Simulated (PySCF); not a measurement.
## Electronic structure of C8H14OSi (SMILES C=C[Si](C=C)(C=C)OCC) in real space

```json
{"atom": "Si", "x (Å)": "0.3902", "y (Å)": "0.2648", "z (Å)": "0.3520"}
{"atom": "C", "x (Å)": "0.5800", "y (Å)": "-0.0046", "z (Å)": "2.1851"}
{"atom": "C", "x (Å)": "0.0999", "y (Å)": "0.8424", "z (Å)": "3.1025"}
{"atom": "H", "x (Å)": "1.1060", "y (Å)": "-0.9052", "z (Å)": "2.5296"}
{"atom": "H", "x (Å)": "-0.4431", "y (Å)": "1.7502", "z (Å)": "2.8145"}
{"atom": "H", "x (Å)": "0.2162", "y (Å)": "0.6686", "z (Å)": "4.1785"}
{"atom": "C", "x (Å)": "2.0686", "y (Å)": "0.2466", "z (Å)": "-0.4762"}
{"atom": "C", "x (Å)": "3.2239", "y (Å)": "0.2735", "z (Å)": "0.1993"}
{"atom": "H", "x (Å)": "2.1212", "y (Å)": "0.2419", "z (Å)": "-1.5741"}
{"atom": "H", "x (Å)": "3.2483", "y (Å)": "0.2890", "z (Å)": "1.2953"}
{"atom": "H", "x (Å)": "4.1979", "y (Å)": "0.2853", "z (Å)": "-0.3035"}
{"atom": "C", "x (Å)": "-0.4791", "y (Å)": "1.8829", "z (Å)": "-0.0090"}
{"atom": "C", "x (Å)": "-1.7728", "y (Å)": "1.9355", "z (Å)": "-0.3494"}
{"atom": "H", "x (Å)": "0.0836", "y (Å)": "2.8245", "z (Å)": "0.0481"}
{"atom": "H", "x (Å)": "-2.3765", "y (Å)": "1.0233", "z (Å)": "-0.4225"}
{"atom": "H", "x (Å)": "-2.2866", "y (Å)": "2.8792", "z (Å)": "-0.5668"}
{"atom": "O", "x (Å)": "-0.5605", "y (Å)": "-0.9834", "z (Å)": "-0.2277"}
{"atom": "C", "x (Å)": "-0.6909", "y (Å)": "-1.3368", "z (Å)": "-1.5820"}
{"atom": "C", "x (Å)": "-1.8450", "y (Å)": "-2.2989", "z (Å)": "-1.7430"}
{"atom": "H", "x (Å)": "-0.8600", "y (Å)": "-0.4387", "z (Å)": "-2.2086"}
{"atom": "H", "x (Å)": "0.2443", "y (Å)": "-1.8055", "z (Å)": "-1.9443"}
{"atom": "H", "x (Å)": "-1.9582", "y (Å)": "-2.6030", "z (Å)": "-2.7946"}
{"atom": "H", "x (Å)": "-1.6799", "y (Å)": "-3.1990", "z (Å)": "-1.1325"}
{"atom": "H", "x (Å)": "-2.7851", "y (Å)": "-1.8331", "z (Å)": "-1.4107"}
```

Geometry: PBE0-D3(BJ)/def2-SVP.

All numbers below come from B3LYP/def2-SVPD, SCF density, gas phase (PySCF).

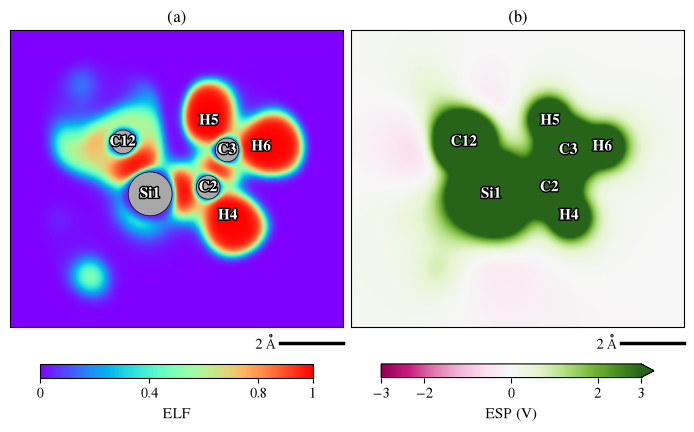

Figure 1. (a) ELF; (b) molecular electrostatic potential on the plane of atoms C2, Si1 and C12. Grey discs cover the atomic cores in the ELF map.

> What do the fields say about this system?

- The plane passes through Si, C and H nuclei.
- C–C (1.34 Å): the ELF peaks at about 0.95 between the atoms; a short, multiple covalent bond.
- C–Si (1.86 Å): the ELF peaks at about 1 between the atoms; a covalent bond.
- C–H (1.10 Å): the ELF climbs to about 1 towards the hydrogen, as it does in any bond to H; a covalent bond by its length.
- In this plane, outside the dense part of the molecule, the potential is most negative (−0.6 V) near C12.

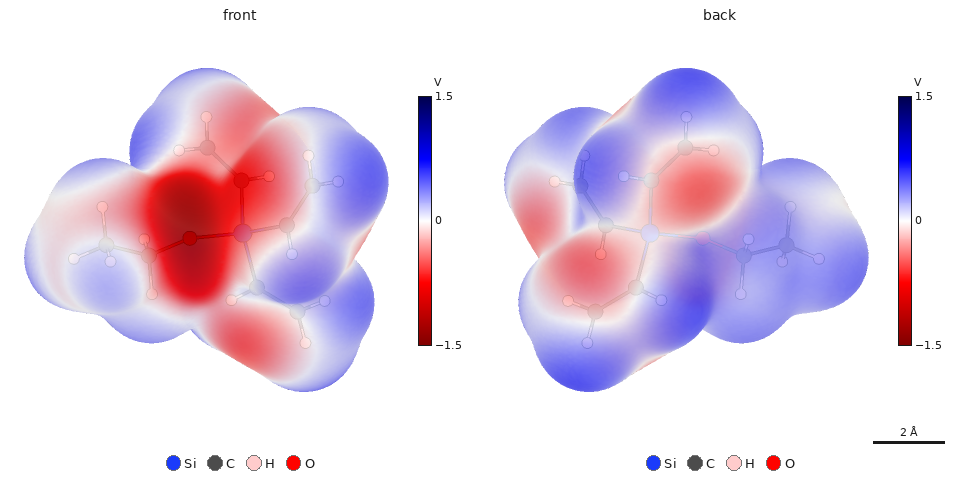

Figure 2. The molecular electrostatic potential painted on the density surface at 0.001 e/bohr³, seen from the front and from behind; red is negative and blue positive.

> Where is the surface potential most negative and most positive?

The most negative region (about −1.3 V, or −30 kcal/mol for a unit charge) lies over O17, the most positive (about +0.5 V, or +12 kcal/mol for a unit charge) over H6, H9, H11 and H16. O17 is a likely acceptor of a hydrogen bond.

> How polar is the molecule by this calculation?

Its dipole moment is 0.88 D.

Cost: the TDDFT B3LYP/def2-SVPD run behind this (24 atoms in its input) took 68 s of wall time on 2 threads of Intel Xeon at 2.8 GHz, with a peak memory of 2 GiB. The host was shared with other jobs.
